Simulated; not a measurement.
Si₂NH₉O: molecular dynamics (part 1 of 5)

The run: molecular dynamics of Si₂NH₉O. Method and program: RHF/6-31G*.

It belongs to a series of runs on one base structure; here: dynamics from the highest image of the converged band.

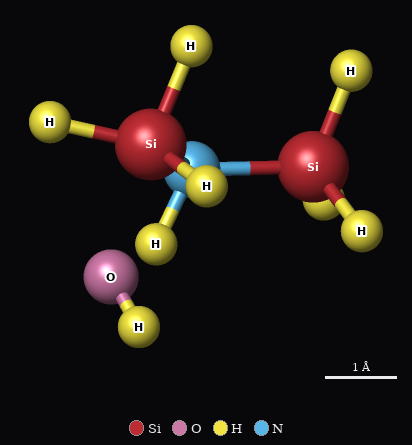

Figure 1. The starting structure (ball-and-stick view, seen at a tilt). Bond lengths as drawn: H–N 1.01 to 1.21 Å, H–O 0.95 Å, H–Si 1.47 to 1.51 Å and N–Si 1.77 to 1.91 Å.

## The input
```yaml
crystal:
  periodic: [false, false, false]
  atoms:
    - { symbol: Si, position_ang: [0.127278, -0.199393, 0.061448] }
    - { symbol: O, position_ang: [-0.763448, -0.865477, 1.749534] }
    - { symbol: H, position_ang: [-0.826255, -0.254602, 2.471965] }
    - { symbol: H, position_ang: [1.052194, 0.056813, -1.102345] }
    - { symbol: H, position_ang: [0.221009, 1.126268, 0.707438] }
    - { symbol: H, position_ang: [-1.074218, -0.632466, -0.665192] }
    - { symbol: "N", position_ang: [1.194542, -1.59926, 0.799185] }
    - { symbol: H, position_ang: [1.1055, -2.431033, 0.237267] }
    - { symbol: Si, position_ang: [2.869413, -1.311918, 1.306107] }
    - { symbol: H, position_ang: [3.379209, -2.522743, 1.970726] }
    - { symbol: H, position_ang: [3.721012, -0.992708, 0.151152] }
    - { symbol: H, position_ang: [2.839014, -0.184619, 2.249277] }
    - { symbol: H, position_ang: [0.315147, -1.528861, 1.623036] }
basis:
  gaussian: { orbitals: "6-31G*" }
hamiltonian:
  xc: hf
md:
  timestep: 0.5
  n_steps: 200
  ensemble: nve
  temperature: 300.0
  initial_velocities: maxwell_boltzmann
  seed: 11030
```

Run on 1 thread of Arm Neoverse V2, 24 GiB of memory available, shared host.

Launch command:
```bash
dft run input.yaml --threads 1 --pin off --max-ram 2048MiB --backend cpu --events-out ev --progress --plain --runs-dir out
```

## What the program printed
```
Engine: dft, aarch64-unknown-linux-gnu
Functional definition: HF
  exchange = exact_x
  correlation = 0
952 factors; integrals over basis functions are off by at most 6.2e-4 eV
mean field evaluation 1: about -19380.2514 eV, gradient 3.9e1 eV
mean field evaluation 2: about -19380.3436 eV, gradient 3.9e1 eV
mean field evaluation 4: about -19383.6219 eV, gradient 3.2e0 eV
mean field evaluation 8: about -19383.6620 eV, gradient 1.8e-4 eV
mean field -19383.66203549 eV, -712.3364410861 hartree, gradient 1.2e-5 eV, S^2 0.000000; 0 other end points of the search recorded, 0 dependent functions left out
the calculation of the forces begins
reference -19383.66203549 eV, -712.3364410861 hartree; 26, 26 occupied and 60, 60 virtual orbitals, 952 factors
md step     0: t =     0.00 fs  T =   300.0 K  F+E_penalty+E_count = -19383.66203549 eV  E_kin = 0.426558 eV  conserved = -19383.23547749 eV  (32 SCF iters)
these checks for a lower state are left out or cut short: starts, cluster_reference, orbital_swaps, neighbouring_geometries, increment
952 factors; integrals over basis functions are off by at most 6.3e-4 eV
mean field evaluation 16: about -19383.6475 eV, gradient 1.7e-3 eV
mean field -19383.64747397 eV, -712.3359059603 hartree, gradient 1.3e-5 eV, S^2 0.000000; 0 other end points of the search recorded, 0 dependent functions left out
the calculation of the forces begins
reference -19383.64747397 eV, -712.3359059603 hartree; 26, 26 occupied and 60, 60 virtual orbitals, 952 factors
md step     1: t =     0.50 fs  T =   289.9 K  F+E_penalty+E_count = -19383.64747397 eV  E_kin = 0.412265 eV  conserved = -19383.23520929 eV  (33 SCF iters)
[... from here on the SCF iterations and repeated set-up lines of each step are left out, up to the last step ...]
md step     2: t =     1.00 fs  T =   264.2 K  F+E_penalty+E_count = -19383.60983518 eV  E_kin = 0.375689 eV  conserved = -19383.23414641 eV  (33 SCF iters)
md step     3: t =     1.50 fs  T =   234.1 K  F+E_penalty+E_count = -19383.56581430 eV  E_kin = 0.332914 eV  conserved = -19383.23290057 eV  (32 SCF iters)
md step     4: t =     2.00 fs  T =   212.4 K  F+E_penalty+E_count = -19383.53437464 eV  E_kin = 0.301998 eV  conserved = -19383.23237620 eV  (32 SCF iters)
md step     5: t =     2.50 fs  T =   204.4 K  F+E_penalty+E_count = -19383.52354643 eV  E_kin = 0.290670 eV  conserved = -19383.23287599 eV  (32 SCF iters)
md step     6: t =     3.00 fs  T =   205.5 K  F+E_penalty+E_count = -19383.52604433 eV  E_kin = 0.292247 eV  conserved = -19383.23379720 eV  (32 SCF iters)
md step     7: t =     3.50 fs  T =   206.4 K  F+E_penalty+E_count = -19383.52784900 eV  E_kin = 0.293497 eV  conserved = -19383.23435179 eV  (33 SCF iters)
md step     8: t =     4.00 fs  T =   200.9 K  F+E_penalty+E_count = -19383.51992146 eV  E_kin = 0.285660 eV  conserved = -19383.23426156 eV  (33 SCF iters)
md step     9: t =     4.50 fs  T =   189.3 K  F+E_penalty+E_count = -19383.50291440 eV  E_kin = 0.269176 eV  conserved = -19383.23373868 eV  (32 SCF iters)
md step    10: t =     5.00 fs  T =   176.7 K  F+E_penalty+E_count = -19383.48444022 eV  E_kin = 0.251307 eV  conserved = -19383.23313281 eV  (33 SCF iters)
md step    11: t =     5.50 fs  T =   169.6 K  F+E_penalty+E_count = -19383.47378605 eV  E_kin = 0.241082 eV  conserved = -19383.23270397 eV  (33 SCF iters)
md step    12: t =     6.00 fs  T =   172.4 K  F+E_penalty+E_count = -19383.47767727 eV  E_kin = 0.245095 eV  conserved = -19383.23258200 eV  (33 SCF iters)
md step    13: t =     6.50 fs  T =   186.5 K  F+E_penalty+E_count = -19383.49802477 eV  E_kin = 0.265227 eV  conserved = -19383.23279763 eV  (32 SCF iters)
md step    14: t =     7.00 fs  T =   209.7 K  F+E_penalty+E_count = -19383.53139667 eV  E_kin = 0.298104 eV  conserved = -19383.23329225 eV  (33 SCF iters)
md step    15: t =     7.50 fs  T =   236.4 K  F+E_penalty+E_count = -19383.57007035 eV  E_kin = 0.336171 eV  conserved = -19383.23389921 eV  (33 SCF iters)
md step    16: t =     8.00 fs  T =   260.6 K  F+E_penalty+E_count = -19383.60489717 eV  E_kin = 0.370566 eV  conserved = -19383.23433116 eV  (33 SCF iters)
md step    17: t =     8.50 fs  T =   278.3 K  F+E_penalty+E_count = -19383.62994602 eV  E_kin = 0.395666 eV  conserved = -19383.23428003 eV  (33 SCF iters)
md step    18: t =     9.00 fs  T =   290.8 K  F+E_penalty+E_count = -19383.64712400 eV  E_kin = 0.413415 eV  conserved = -19383.23370885 eV  (33 SCF iters)
md step    19: t =     9.50 fs  T =   304.7 K  F+E_penalty+E_count = -19383.66636540 eV  E_kin = 0.433220 eV  conserved = -19383.23314567 eV  (34 SCF iters)
md step    20: t =    10.00 fs  T =   326.4 K  F+E_penalty+E_count = -19383.69756421 eV  E_kin = 0.464121 eV  conserved = -19383.23344310 eV  (33 SCF iters)
md step    21: t =    10.50 fs  T =   354.1 K  F+E_penalty+E_count = -19383.73837613 eV  E_kin = 0.503528 eV  conserved = -19383.23484844 eV  (32 SCF iters)
md step    22: t =    11.00 fs  T =   376.1 K  F+E_penalty+E_count = -19383.77108529 eV  E_kin = 0.534728 eV  conserved = -19383.23635730 eV  (32 SCF iters)
md step    23: t =    11.50 fs  T =   380.3 K  F+E_penalty+E_count = -19383.77710519 eV  E_kin = 0.540726 eV  conserved = -19383.23637955 eV  (32 SCF iters)
md step    24: t =    12.00 fs  T =   369.0 K  F+E_penalty+E_count = -19383.75908521 eV  E_kin = 0.524661 eV  conserved = -19383.23442437 eV  (32 SCF iters)
md step    25: t =    12.50 fs  T =   361.8 K  F+E_penalty+E_count = -19383.74657913 eV  E_kin = 0.514371 eV  conserved = -19383.23220861 eV  (32 SCF iters)
md step    26: t =    13.00 fs  T =   379.2 K  F+E_penalty+E_count = -19383.77128383 eV  E_kin = 0.539178 eV  conserved = -19383.23210553 eV  (32 SCF iters)
md step    27: t =    13.50 fs  T =   422.3 K  F+E_penalty+E_count = -19383.83457243 eV  E_kin = 0.600437 eV  conserved = -19383.23413496 eV  (33 SCF iters)
md step    28: t =    14.00 fs  T =   471.8 K  F+E_penalty+E_count = -19383.90699657 eV  E_kin = 0.670825 eV  conserved = -19383.23617135 eV  (33 SCF iters)
md step    29: t =    14.50 fs  T =   506.8 K  F+E_penalty+E_count = -19383.95745572 eV  E_kin = 0.720665 eV  conserved = -19383.23679113 eV  (33 SCF iters)
md step    30: t =    15.00 fs  T =   519.3 K  F+E_penalty+E_count = -19383.97459535 eV  E_kin = 0.738376 eV  conserved = -19383.23621978 eV  (33 SCF iters)
md step    31: t =    15.50 fs  T =   513.5 K  F+E_penalty+E_count = -19383.96536609 eV  E_kin = 0.730108 eV  conserved = -19383.23525817 eV  (32 SCF iters)
md step    32: t =    16.00 fs  T =   499.1 K  F+E_penalty+E_count = -19383.94399135 eV  E_kin = 0.709616 eV  conserved = -19383.23437511 eV  (32 SCF iters)
md step    33: t =    16.50 fs  T =   486.1 K  F+E_penalty+E_count = -19383.92472321 eV  E_kin = 0.691142 eV  conserved = -19383.23358129 eV  (32 SCF iters)
md step    34: t =    17.00 fs  T =   484.0 K  F+E_penalty+E_count = -19383.92095710 eV  E_kin = 0.688196 eV  conserved = -19383.23276080 eV  (32 SCF iters)
md step    35: t =    17.50 fs  T =   502.1 K  F+E_penalty+E_count = -19383.94607557 eV  E_kin = 0.713953 eV  conserved = -19383.23212216 eV  (32 SCF iters)
md step    36: t =    18.00 fs  T =   546.7 K  F+E_penalty+E_count = -19384.00962846 eV  E_kin = 0.777278 eV  conserved = -19383.23235037 eV  (32 SCF iters)
md step    37: t =    18.50 fs  T =   614.1 K  F+E_penalty+E_count = -19384.10724942 eV  E_kin = 0.873185 eV  conserved = -19383.23406440 eV  (32 SCF iters)
md step    38: t =    19.00 fs  T =   686.0 K  F+E_penalty+E_count = -19384.21242848 eV  E_kin = 0.975466 eV  conserved = -19383.23696227 eV  (32 SCF iters)
md step    39: t =    19.50 fs  T =   733.3 K  F+E_penalty+E_count = -19384.28223135 eV  E_kin = 1.042691 eV  conserved = -19383.23954034 eV  (31 SCF iters)
md step    40: t =    20.00 fs  T =   732.2 K  F+E_penalty+E_count = -19384.28077228 eV  E_kin = 1.041116 eV  conserved = -19383.23965673 eV  (32 SCF iters)
md step    41: t =    20.50 fs  T =   685.5 K  F+E_penalty+E_count = -19384.21081387 eV  E_kin = 0.974666 eV  conserved = -19383.23614776 eV  (33 SCF iters)
md step    42: t =    21.00 fs  T =   630.4 K  F+E_penalty+E_count = -19384.12764370 eV  E_kin = 0.896339 eV  conserved = -19383.23130469 eV  (32 SCF iters)
md step    43: t =    21.50 fs  T =   613.8 K  F+E_penalty+E_count = -19384.10269681 eV  E_kin = 0.872719 eV  conserved = -19383.22997756 eV  (32 SCF iters)
md step    44: t =    22.00 fs  T =   648.7 K  F+E_penalty+E_count = -19384.15566276 eV  E_kin = 0.922396 eV  conserved = -19383.23326643 eV  (33 SCF iters)
md step    45: t =    22.50 fs  T =   704.7 K  F+E_penalty+E_count = -19384.23907298 eV  E_kin = 1.001986 eV  conserved = -19383.23708695 eV  (32 SCF iters)
md step    46: t =    23.00 fs  T =   742.4 K  F+E_penalty+E_count = -19384.29385046 eV  E_kin = 1.055532 eV  conserved = -19383.23831836 eV  (32 SCF iters)
md step    47: t =    23.50 fs  T =   745.0 K  F+E_penalty+E_count = -19384.29654676 eV  E_kin = 1.059273 eV  conserved = -19383.23727352 eV  (32 SCF iters)
md step    48: t =    24.00 fs  T =   720.2 K  F+E_penalty+E_count = -19384.25939791 eV  E_kin = 1.024055 eV  conserved = -19383.23534334 eV  (32 SCF iters)
md step    49: t =    24.50 fs  T =   687.7 K  F+E_penalty+E_count = -19384.21112682 eV  E_kin = 0.977782 eV  conserved = -19383.23334459 eV  (32 SCF iters)
md step    50: t =    25.00 fs  T =   669.3 K  F+E_penalty+E_count = -19384.18331242 eV  E_kin = 0.951644 eV  conserved = -19383.23166889 eV  (33 SCF iters)
md step    51: t =    25.50 fs  T =   683.4 K  F+E_penalty+E_count = -19384.20252309 eV  E_kin = 0.971663 eV  conserved = -19383.23085979 eV  (33 SCF iters)
md step    52: t =    26.00 fs  T =   738.1 K  F+E_penalty+E_count = -19384.28107521 eV  E_kin = 1.049496 eV  conserved = -19383.23157929 eV  (33 SCF iters)
md step    53: t =    26.50 fs  T =   825.2 K  F+E_penalty+E_count = -19384.40726990 eV  E_kin = 1.173304 eV  conserved = -19383.23396614 eV  (33 SCF iters)
md step    54: t =    27.00 fs  T =   919.1 K  F+E_penalty+E_count = -19384.54407284 eV  E_kin = 1.306829 eV  conserved = -19383.23724369 eV  (32 SCF iters)
md step    55: t =    27.50 fs  T =   985.9 K  F+E_penalty+E_count = -19384.64180150 eV  E_kin = 1.401874 eV  conserved = -19383.23992753 eV  (32 SCF iters)
md step    56: t =    28.00 fs  T =   999.9 K  F+E_penalty+E_count = -19384.66190272 eV  E_kin = 1.421712 eV  conserved = -19383.24019059 eV  (32 SCF iters)
md step    57: t =    28.50 fs  T =   962.0 K  F+E_penalty+E_count = -19384.60471879 eV  E_kin = 1.367833 eV  conserved = -19383.23688596 eV  (32 SCF iters)
md step    58: t =    29.00 fs  T =   908.3 K  F+E_penalty+E_count = -19384.52336414 eV  E_kin = 1.291474 eV  conserved = -19383.23188966 eV  (31 SCF iters)
md step    59: t =    29.50 fs  T =   887.9 K  F+E_penalty+E_count = -19384.49243848 eV  E_kin = 1.262437 eV  conserved = -19383.23000150 eV  (31 SCF iters)
md step    60: t =    30.00 fs  T =   919.2 K  F+E_penalty+E_count = -19384.53997555 eV  E_kin = 1.307001 eV  conserved = -19383.23297440 eV  (31 SCF iters)
md step    61: t =    30.50 fs  T =   974.9 K  F+E_penalty+E_count = -19384.62318389 eV  E_kin = 1.386195 eV  conserved = -19383.23698856 eV  (32 SCF iters)
md step    62: t =    31.00 fs  T =  1013.9 K  F+E_penalty+E_count = -19384.68014674 eV  E_kin = 1.441621 eV  conserved = -19383.23852586 eV  (34 SCF iters)
md step    63: t =    31.50 fs  T =  1016.0 K  F+E_penalty+E_count = -19384.68227237 eV  E_kin = 1.444659 eV  conserved = -19383.23761345 eV  (32 SCF iters)
md step    64: t =    32.00 fs  T =   986.8 K  F+E_penalty+E_count = -19384.63882788 eV  E_kin = 1.403146 eV  conserved = -19383.23568196 eV  (32 SCF iters)
md step    65: t =    32.50 fs  T =   945.2 K  F+E_penalty+E_count = -19384.57765669 eV  E_kin = 1.343977 eV  conserved = -19383.23367994 eV  (31 SCF iters)
md step    66: t =    33.00 fs  T =   912.8 K  F+E_penalty+E_count = -19384.52983521 eV  E_kin = 1.297807 eV  conserved = -19383.23202847 eV  (31 SCF iters)
md step    67: t =    33.50 fs  T =   907.5 K  F+E_penalty+E_count = -19384.52147429 eV  E_kin = 1.290347 eV  conserved = -19383.23112773 eV  (32 SCF iters)
md step    68: t =    34.00 fs  T =   939.0 K  F+E_penalty+E_count = -19384.56652673 eV  E_kin = 1.335071 eV  conserved = -19383.23145567 eV  (32 SCF iters)
md step    69: t =    34.50 fs  T =  1003.1 K  F+E_penalty+E_count = -19384.65947886 eV  E_kin = 1.426290 eV  conserved = -19383.23318900 eV  (31 SCF iters)
md step    70: t =    35.00 fs  T =  1081.1 K  F+E_penalty+E_count = -19384.77315752 eV  E_kin = 1.537241 eV  conserved = -19383.23591660 eV  (32 SCF iters)
md step    71: t =    35.50 fs  T =  1144.4 K  F+E_penalty+E_count = -19384.86579726 eV  E_kin = 1.627114 eV  conserved = -19383.23868304 eV  (32 SCF iters)
md step    72: t =    36.00 fs  T =  1165.3 K  F+E_penalty+E_count = -19384.89696051 eV  E_kin = 1.656936 eV  conserved = -19383.24002482 eV  (32 SCF iters)
md step    73: t =    36.50 fs  T =  1134.1 K  F+E_penalty+E_count = -19384.85082404 eV  E_kin = 1.612533 eV  conserved = -19383.23829094 eV  (32 SCF iters)
md step    74: t =    37.00 fs  T =  1072.9 K  F+E_penalty+E_count = -19384.75905973 eV  E_kin = 1.525498 eV  conserved = -19383.23356192 eV  (32 SCF iters)
md step    75: t =    37.50 fs  T =  1030.3 K  F+E_penalty+E_count = -19384.69466014 eV  E_kin = 1.464917 eV  conserved = -19383.22974266 eV  (33 SCF iters)
md step    76: t =    38.00 fs  T =  1042.8 K  F+E_penalty+E_count = -19384.71366870 eV  E_kin = 1.482678 eV  conserved = -19383.23099044 eV  (33 SCF iters)
md step    77: t =    38.50 fs  T =  1099.0 K  F+E_penalty+E_count = -19384.79822169 eV  E_kin = 1.562631 eV  conserved = -19383.23559084 eV  (32 SCF iters)
md step    78: t =    39.00 fs  T =  1153.9 K  F+E_penalty+E_count = -19384.87950663 eV  E_kin = 1.640704 eV  conserved = -19383.23880287 eV  (31 SCF iters)
md step    79: t =    39.50 fs  T =  1171.7 K  F+E_penalty+E_count = -19384.90488777 eV  E_kin = 1.665954 eV  conserved = -19383.23893423 eV  (32 SCF iters)
md step    80: t =    40.00 fs  T =  1146.5 K  F+E_penalty+E_count = -19384.86717741 eV  E_kin = 1.630106 eV  conserved = -19383.23707170 eV  (31 SCF iters)
md step    81: t =    40.50 fs  T =  1095.6 K  F+E_penalty+E_count = -19384.79229001 eV  E_kin = 1.557762 eV  conserved = -19383.23452769 eV  (32 SCF iters)
md step    82: t =    41.00 fs  T =  1045.8 K  F+E_penalty+E_count = -19384.71920689 eV  E_kin = 1.487030 eV  conserved = -19383.23217650 eV  (32 SCF iters)
md step    83: t =    41.50 fs  T =  1022.5 K  F+E_penalty+E_count = -19384.68469561 eV  E_kin = 1.453873 eV  conserved = -19383.23082268 eV  (32 SCF iters)
md step    84: t =    42.00 fs  T =  1039.9 K  F+E_penalty+E_count = -19384.70976958 eV  E_kin = 1.478639 eV  conserved = -19383.23113054 eV  (34 SCF iters)
md step    85: t =    42.50 fs  T =  1094.6 K  F+E_penalty+E_count = -19384.78947420 eV  E_kin = 1.556361 eV  conserved = -19383.23311332 eV  (32 SCF iters)
md step    86: t =    43.00 fs  T =  1165.3 K  F+E_penalty+E_count = -19384.89295721 eV  E_kin = 1.656909 eV  conserved = -19383.23604839 eV  (32 SCF iters)
md step    87: t =    43.50 fs  T =  1221.2 K  F+E_penalty+E_count = -19384.97516641 eV  E_kin = 1.736366 eV  conserved = -19383.23880076 eV  (32 SCF iters)
md step    88: t =    44.00 fs  T =  1235.0 K  F+E_penalty+E_count = -19384.99584602 eV  E_kin = 1.756004 eV  conserved = -19383.23984165 eV  (32 SCF iters)
md step    89: t =    44.50 fs  T =  1200.2 K  F+E_penalty+E_count = -19384.94402644 eV  E_kin = 1.706476 eV  conserved = -19383.23755057 eV  (32 SCF iters)
md step    90: t =    45.00 fs  T =  1144.6 K  F+E_penalty+E_count = -19384.85985322 eV  E_kin = 1.627392 eV  conserved = -19383.23246151 eV  (32 SCF iters)
md step    91: t =    45.50 fs  T =  1119.6 K  F+E_penalty+E_count = -19384.82115506 eV  E_kin = 1.591963 eV  conserved = -19383.22919190 eV  (33 SCF iters)
md step    92: t =    46.00 fs  T =  1156.3 K  F+E_penalty+E_count = -19384.87567835 eV  E_kin = 1.644108 eV  conserved = -19383.23157024 eV  (33 SCF iters)
md step    93: t =    46.50 fs  T =  1232.4 K  F+E_penalty+E_count = -19384.98898817 eV  E_kin = 1.752284 eV  conserved = -19383.23670456 eV  (32 SCF iters)
md step    94: t =    47.00 fs  T =  1296.7 K  F+E_penalty+E_count = -19385.08335249 eV  E_kin = 1.843721 eV  conserved = -19383.23963193 eV  (32 SCF iters)
md step    95: t =    47.50 fs  T =  1315.0 K  F+E_penalty+E_count = -19385.10895836 eV  E_kin = 1.869703 eV  conserved = -19383.23925511 eV  (32 SCF iters)
md step    96: t =    48.00 fs  T =  1285.9 K  F+E_penalty+E_count = -19385.06540575 eV  E_kin = 1.828335 eV  conserved = -19383.23707061 eV  (32 SCF iters)
md step    97: t =    48.50 fs  T =  1229.6 K  F+E_penalty+E_count = -19384.98289707 eV  E_kin = 1.748378 eV  conserved = -19383.23451936 eV  (32 SCF iters)
md step    98: t =    49.00 fs  T =  1172.7 K  F+E_penalty+E_count = -19384.89992637 eV  E_kin = 1.667476 eV  conserved = -19383.23245040 eV  (32 SCF iters)
md step    99: t =    49.50 fs  T =  1137.4 K  F+E_penalty+E_count = -19384.84863262 eV  E_kin = 1.617233 eV  conserved = -19383.23139963 eV  (32 SCF iters)
md step   100: t =    50.00 fs  T =  1135.1 K  F+E_penalty+E_count = -19384.84558113 eV  E_kin = 1.613989 eV  conserved = -19383.23159256 eV  (33 SCF iters)
md step   101: t =    50.50 fs  T =  1164.0 K  F+E_penalty+E_count = -19384.88791215 eV  E_kin = 1.655050 eV  conserved = -19383.23286195 eV  (32 SCF iters)
md step   102: t =    51.00 fs  T =  1210.4 K  F+E_penalty+E_count = -19384.95578219 eV  E_kin = 1.720967 eV  conserved = -19383.23481521 eV  (32 SCF iters)
md step   103: t =    51.50 fs  T =  1253.2 K  F+E_penalty+E_count = -19385.01887514 eV  E_kin = 1.781901 eV  conserved = -19383.23697387 eV  (32 SCF iters)
md step   104: t =    52.00 fs  T =  1270.7 K  F+E_penalty+E_count = -19385.04519538 eV  E_kin = 1.806698 eV  conserved = -19383.23849769 eV  (32 SCF iters)
md step   105: t =    52.50 fs  T =  1250.1 K  F+E_penalty+E_count = -19385.01545559 eV  E_kin = 1.777529 eV  conserved = -19383.23792665 eV  (32 SCF iters)
md step   106: t =    53.00 fs  T =  1202.7 K  F+E_penalty+E_count = -19384.94438451 eV  E_kin = 1.710022 eV  conserved = -19383.23436271 eV  (32 SCF iters)
md step   107: t =    53.50 fs  T =  1167.0 K  F+E_penalty+E_count = -19384.88949898 eV  E_kin = 1.659332 eV  conserved = -19383.23016679 eV  (33 SCF iters)
md step   108: t =    54.00 fs  T =  1183.5 K  F+E_penalty+E_count = -19384.91289209 eV  E_kin = 1.682830 eV  conserved = -19383.23006238 eV  (33 SCF iters)
md step   109: t =    54.50 fs  T =  1252.6 K  F+E_penalty+E_count = -19385.01551984 eV  E_kin = 1.780973 eV  conserved = -19383.23454650 eV  (33 SCF iters)
md step   110: t =    55.00 fs  T =  1330.6 K  F+E_penalty+E_count = -19385.13095320 eV  E_kin = 1.891994 eV  conserved = -19383.23895918 eV  (32 SCF iters)
md step   111: t =    55.50 fs  T =  1371.3 K  F+E_penalty+E_count = -19385.18996569 eV  E_kin = 1.949844 eV  conserved = -19383.24012140 eV  (32 SCF iters)
md step   112: t =    56.00 fs  T =  1358.1 K  F+E_penalty+E_count = -19385.16954651 eV  E_kin = 1.931039 eV  conserved = -19383.23850754 eV  (32 SCF iters)
md step   113: t =    56.50 fs  T =  1304.5 K  F+E_penalty+E_count = -19385.09051555 eV  E_kin = 1.854769 eV  conserved = -19383.23574668 eV  (32 SCF iters)
```

The run behind this (13 atoms in its input) took 5.3 min (wall time) on one thread of Arm Neoverse V2. The machine was shared, so the time is rough. The program was a development build.
